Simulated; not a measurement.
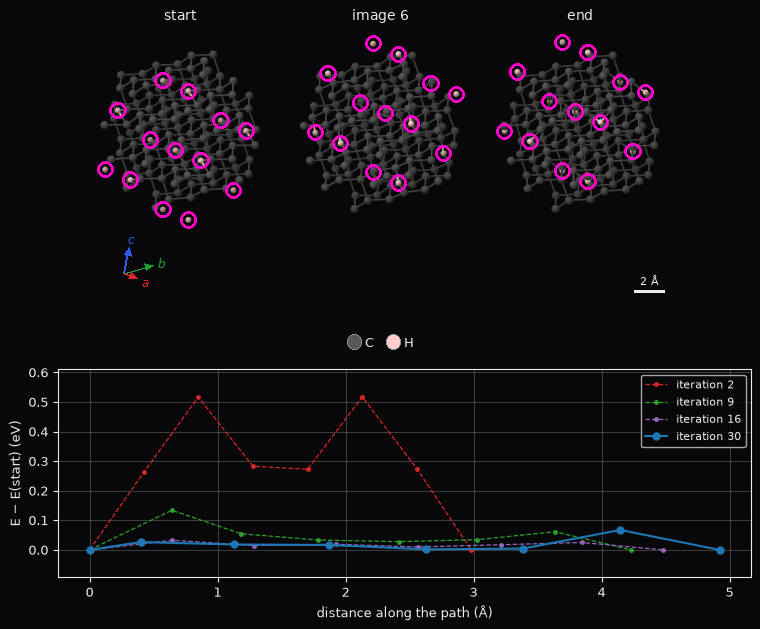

A nudged-elastic-band calculation for C with an interstitial H (17 atoms in the cell, charge +1). Images are numbered from 0 (start) to 7 (end). The plot follows the band through its iterations. Style: ball-and-stick. Shown: the atoms within 5.7 Å of the middle of the path, slightly off an axis. The moving atom is ringed, with any periodic copies. Bonds to atoms that aren't drawn are left out.

The calculation used DFT LDA, scalar-relativistic, plane waves, PAW. Settings: plane-wave cutoff 420 eV; k-point mesh 3 × 3 × 3; Fermi-Dirac smearing 0.02 eV; 6 movable images; climbing image from the first iteration; force threshold 0.05 eV/Å; iteration limit 30.

Did the band converge, and can the barrier be trusted?

Answer. The result isn't final. The band hadn't converged when the run stopped after 30 iterations. The barrier read from it is provisional: over the last two iterations the highest image moved from 0.030 eV to 0.067 eV. The first iteration put the highest image at 0.899 eV. The barrier is about 0.067 eV in both directions, with image 6 at the top; the ends have the same energy. The profile has 2 maxima (images 1, 6) with a dip at image 4 (0.002 eV), which on an unconverged band is provisional.

Limits of the set-up: the periodic images lie only 5.0 Å apart, so the values are limited by the cell's size; the cell is charged, on a uniform background, and energies carry no finite-size correction.

Cost: 13 min on 1 thread of Arm Neoverse V2, on a shared host, peak memory 0.49 GiB.

PAW datasets: the set soft_1.
